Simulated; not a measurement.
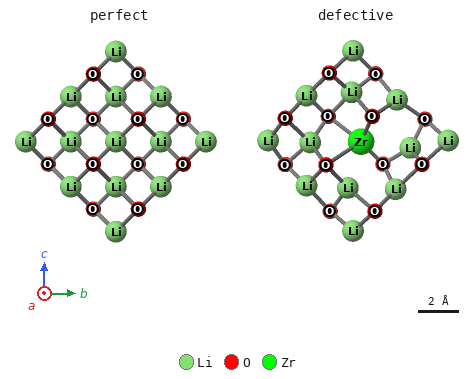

Left: perfect Li$_{2}$O. Right: the same region with one point defect, after relaxing the atoms in a supercell of 96 sites. The picture is a ball-and-stick view of the atoms within 4.6 Å of one point, in a slice 4.2 Å thick across the line of sight, seen along the a axis.

Computed with an electronic-structure code, DFT, PBEsol, PAW, plane waves. (plane-wave cutoff 420 eV; k-point mesh 1 × 1 × 1; mesh shifted by (0.25, 0.25, 0.25); no spin polarisation) Fermi-Dirac smearing of 0.01 eV. A uniform background neutralises the charged cell. The axes drawn are those of the host's conventional cell.

Question: What kind of defect was made?

Answer: A lithium atom is replaced by zirconium.

The charge state of the cell is −1.

Question: What does the relaxation do around it?

Answer: In the host the Li atom has 4 O at 1.98 Å, 6 Li at 2.29 Å; the Zr atom ends with 3 O at 1.95 to 2.18 Å. Of the host's atoms, a lithium atom moves furthest from its site, by 0.83 Å. The Zr atom itself moves 0.58 Å from where it was put.

Limits of the set-up: the cell is charged, on a uniform background, and energies carry no finite-size correction.

Cost: the PBEsol relaxation behind this (96 atoms in its input) took 2.2 min (wall time) on 7 threads of Arm Neoverse V2. The command was `dft run in.yaml --threads 7 --pin off --max-ram 13300MiB --runs-dir r --events-out ev --progress --plain`. The machine was shared, and the program was a development build.
